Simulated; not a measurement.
# Frequency calculation of TiH4O4

The run: frequency calculation of TiH4O4. Method and program: HF/3-21G, RHF.

The geometry was optimised with HF/3-21G. Figures and captions count atoms from 1; the log counts them from 0 in places.

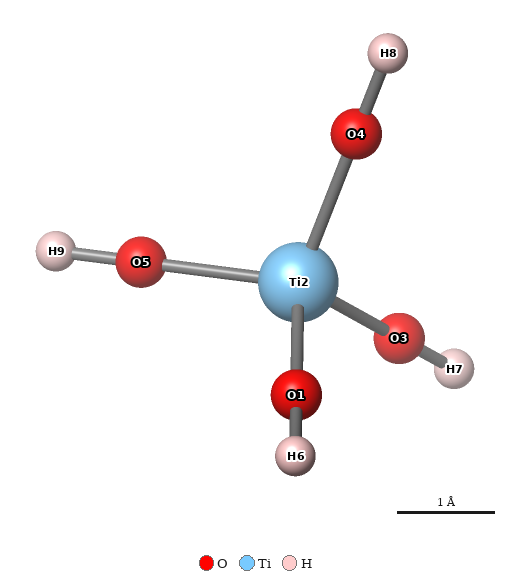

**Figure 1.** The structure as given in the input (ball-and-stick view, seen at a tilt; atoms are numbered from 1 in the order of the input). Sticks mark near contacts. Bond lengths as drawn: H–O 0.95 Å and O–Ti 1.75 Å.

The input
```yaml
crystal:
  periodic: [false, false, false]
  atoms:
    - {symbol: O, position_ang: [-0.201128, 1.056979, -1.382873]}
    - {symbol: Ti, position_ang: [0.000004, 0.000002, 0.000024]}
    - {symbol: O, position_ang: [1.668848, -0.525191, 0.095866]}
    - {symbol: O, position_ang: [-1.042756, -1.397028, -0.176093]}
    - {symbol: O, position_ang: [-0.424942, 0.865250, 1.463180]}
    - {symbol: H, position_ang: [-0.310188, 1.630035, -2.132627]}
    - {symbol: H, position_ang: [2.573625, -0.809981, 0.147715]}
    - {symbol: H, position_ang: [-1.608150, -2.154402, -0.271666]}
    - {symbol: H, position_ang: [-0.655302, 1.334326, 2.256475]}
basis:
  gaussian: {orbitals: 3-21G.json}
hamiltonian: {xc: hf}
phonons: {temperatures: {t_min: 298.15, t_max: 298.15, t_step: 1}}
```

Launched with:
```bash
dft run in.yaml --threads 1 --pin off --max-ram 3480MiB --events-out events.jsonl --progress --plain --runs-dir runs
```

The program's output
```
Functional definition: HF
  name "HF"
  exchange = exact_x
  correlation = 0
758 factors; integrals over basis functions are off by at most 2.9e-4 eV
mean field evaluation 1: about -31138.7072 eV, gradient 7.5e1 eV
mean field evaluation 2: about -31138.8257 eV, gradient 7.5e1 eV
mean field evaluation 4: about -31148.3520 eV, gradient 5.0e0 eV
mean field evaluation 8: about -31148.4425 eV, gradient 6.1e-2 eV
mean field -31148.44247735 eV, -1144.6841478700 hartree, gradient 8.0e-5 eV, S^2 0.000000; 0 other end points of the search recorded, 0 dependent functions left out
the calculation of the forces begins
reference -31148.44247735 eV, -1144.6841478700 hartree; 29, 29 occupied and 44, 44 virtual orbitals, 758 factors
these checks for a lower state are left out or cut short: stability, starts, cluster_reference, orbital_swaps, neighbouring_geometries, increment
758 factors; integrals over basis functions are off by at most 2.9e-4 eV
mean field evaluation 16: about -31148.4424 eV, gradient 2.3e-3 eV
mean field -31148.44246287 eV, -1144.6841473378 hartree, gradient 3.9e-6 eV, S^2 0.000000; 0 other end points of the search recorded, 0 dependent functions left out
[... from here on the field's lines of each further geometry are left out, up to the last ...]
the calculation of the forces begins
reference -31148.44234958 eV, -1144.6841431744 hartree; 29, 29 occupied and 44, 44 virtual orbitals, 758 factors
these checks for a lower state are left out or cut short: stability, starts, cluster_reference, orbital_swaps, neighbouring_geometries, increment
758 factors; integrals over basis functions are off by at most 2.9e-4 eV
mean field -31148.44234754 eV, -1144.6841430997 hartree, gradient 3.9e-6 eV, S^2 0.000000; 0 other end points of the search recorded, 0 dependent functions left out
the calculation of the forces begins
reference -31148.44234754 eV, -1144.6841430997 hartree; 29, 29 occupied and 44, 44 virtual orbitals, 758 factors
Total energy: -31148.44247735 eV, -1144.6841478700 hartree
Atom 0 at    -0.201128     1.056979    -1.382873 Å, force    -0.000005    -0.000207     0.000277 eV/Å
Atom 1 at     0.000004     0.000002     0.000024 Å, force    -0.000000     0.000038     0.000005 eV/Å
Atom 2 at     1.668848    -0.525191     0.095866 Å, force    -0.000384     0.000064    -0.000053 eV/Å
Atom 3 at    -1.042756    -1.397028    -0.176093 Å, force     0.000171     0.000233    -0.000022 eV/Å
Atom 4 at    -0.424942     0.865250     1.463180 Å, force     0.000100    -0.000201    -0.000371 eV/Å
Atom 5 at    -0.310188     1.630035    -2.132627 Å, force    -0.000014     0.000111    -0.000121 eV/Å
Atom 6 at     2.573625    -0.809981     0.147715 Å, force     0.000250    -0.000069     0.000049 eV/Å
Atom 7 at    -1.608150    -2.154402    -0.271666 Å, force    -0.000056    -0.000102     0.000019 eV/Å
Atom 8 at    -0.655302     1.334326     2.256475 Å, force    -0.000062     0.000134     0.000216 eV/Å
Dipole moment:    -0.000020    -0.000018    -0.000086 e Å
Vibrations: 233.12 233.20 233.42 244.08 244.12 250.67 250.74 250.76 357.66 357.87 428.11 428.20 428.22 870.79 941.47 941.48 941.48 4113.98 4114.00 4114.04 4122.29 cm⁻¹, zero-point energy 1.493989 eV
```

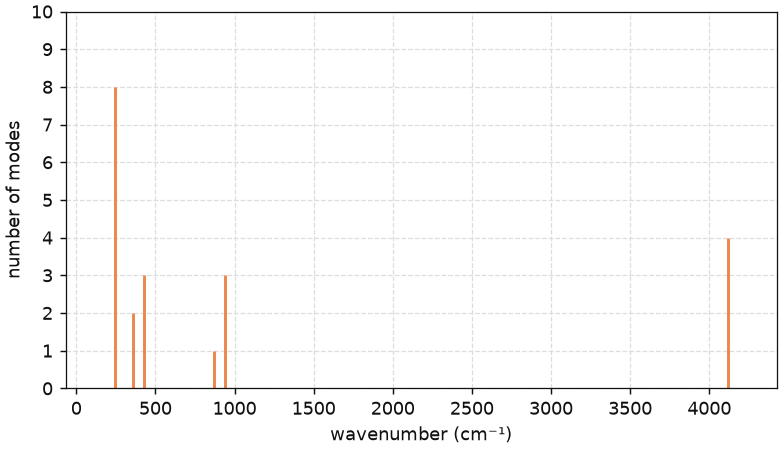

**Figure 2.** Harmonic vibrational wavenumbers from the force constants; neighbouring modes closer than 18 cm⁻¹ are counted in one stick. 21 modes from 233 to 4122 cm⁻¹, none imaginary.

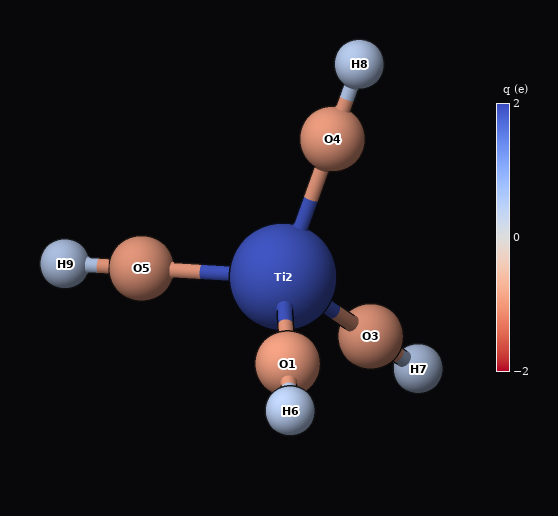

**Figure 3.** Mulliken charges, as the colour of each atom (ball-and-stick view, seen at a tilt; atoms are numbered from 1 in the order of the input). By element: O −0.90, Ti +1.87 and H +0.43 e.

Key numbers

- outcome: converged
- total energy: −1144.684148 hartree
- basis functions: 73
- largest force: 0.000 eV/Å
- zero-point energy: 0.054903 hartree
- dipole moment: 0.00 D
- wavenumbers, lowest and highest: 233 and 4122 cm⁻¹
- hardware: 1 thread of Arm Neoverse N1, 98 GiB of memory available, shared host
- wall time: 86 s
- peak memory: 0.13 GiB
